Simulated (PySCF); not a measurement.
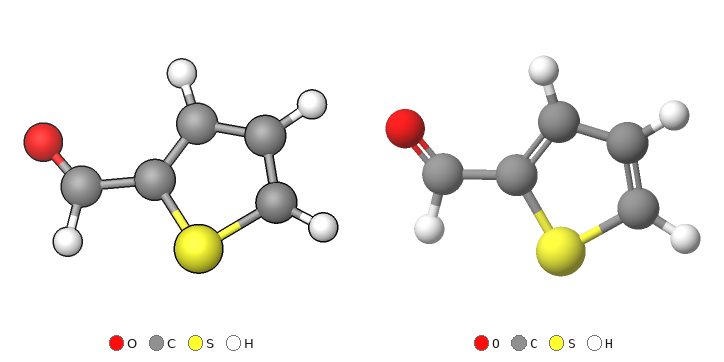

Two views of one molecule.

Geometry: a frame of a GFN2-xTB molecular-dynamics simulation, not a minimum.

What is the molecular formula?

C₅H₄OS, 11 atoms: 5 carbon, 4 hydrogen, 1 oxygen and 1 sulfur.

Name functional groups in it.

Among them: aldehyde.

The PBE0/pcSseg-1 NMR shielding run behind this (11 atoms in its input) took 38 s of wall time on one thread (processor not recorded).
